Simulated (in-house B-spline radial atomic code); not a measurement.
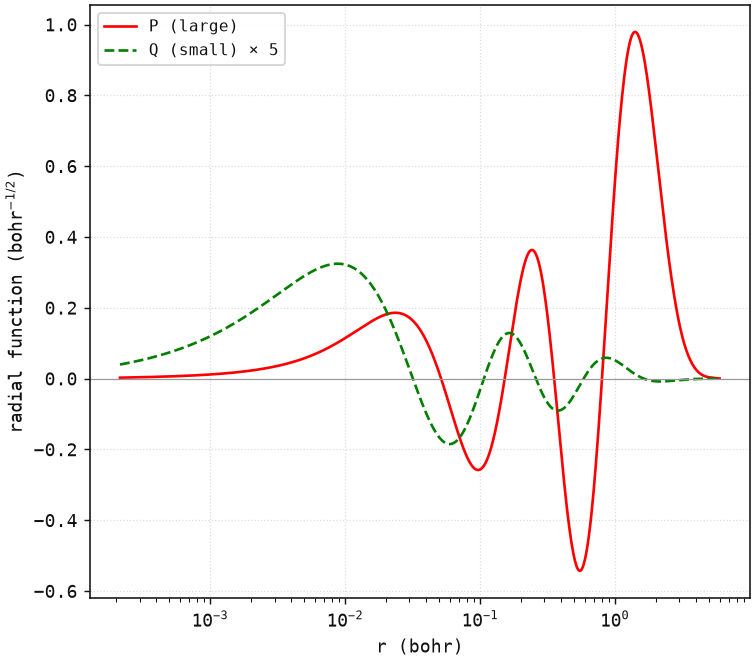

Np⁵⁺ (Z = 93, 88 electrons); electrons: [Rn] 5f2 (open shells shared over both j by 2j + 1). The calculation used an in-house B-spline radial code at this level: Dirac-Hartree-Fock, average of configuration, Fermi nucleus, basis-set limit.

The plot shows the large and small radial components of one occupied spinor.

> Which spinor (n, l, j) is it?

It is 6p1/2. The spinor has κ = 1: the large component has l = 1 and 4 radial nodes (r = 0.0515, 0.152, 0.354 and 0.800 bohr), the small one has l = 0. The small component carries 0.027 % of the norm; ⟨r⟩ = 1.53 bohr and the eigenvalue is −88.5 eV. The nodes of P give n − l − 1 and its extent picks the shell; Q has as many nodes as P for κ < 0 and one more for κ > 0.

Timing: a run of the calculation behind this took 1.2 s of wall time on one thread (processor not recorded).
